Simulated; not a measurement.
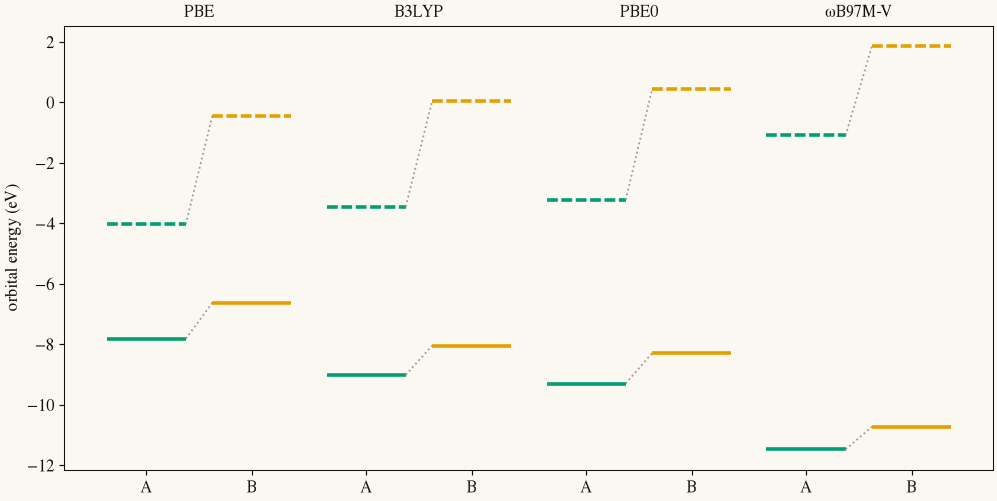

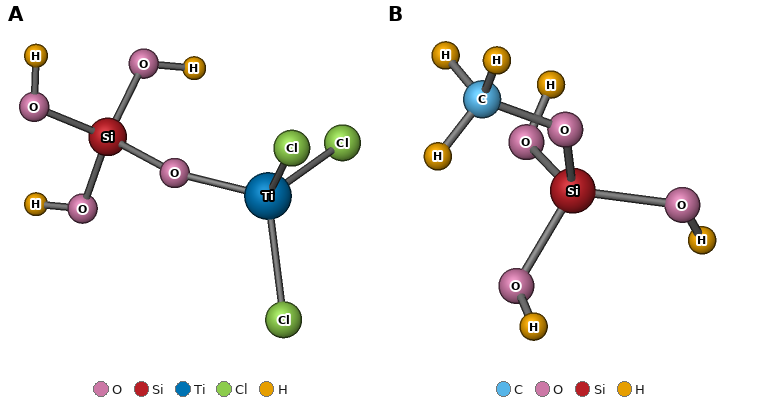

One change: A, TiSiH₃O₄Cl₃ (SMILES O[Si](O)(O)[O][Ti]([Cl])([Cl])[Cl]), becomes B, CH₆O₄Si (SMILES CO[Si](O)(O)O). TiCl₃ (bound through Ti) on O is replaced by CH₃. HOMO (solid) and LUMO (dashed) computed in def2-TZVPP at PBE0-D4/def2-TZVP geometries, both minima by their frequencies, gas phase. Empty levels above zero depend strongly on the basis.

What does the change do to HOMO and LUMO?

Answer. PBE: the HOMO rises by 1.18 eV, the LUMO rises by 3.57 eV, and the separation goes from 3.79 to 6.18 eV. B3LYP: the HOMO rises by 0.97 eV, the LUMO rises by 3.49 eV, and the separation goes from 5.57 to 8.09 eV. PBE0: the HOMO rises by 1.01 eV, the LUMO rises by 3.65 eV, and the separation goes from 6.08 to 8.72 eV. ωB97M-V: the HOMO rises by 0.75 eV, the LUMO rises by 2.96 eV, and the separation goes from 10.39 to 12.59 eV.

Do the functionals agree on the effect?

Answer. They agree on the direction for both levels; the HOMO shift lies between 0.75 and 1.18 eV and the LUMO shift between 2.96 and 3.65 eV, while the separations themselves differ by up to 6.6 eV between functionals.

Caveats: one conformer of each flexible molecule.
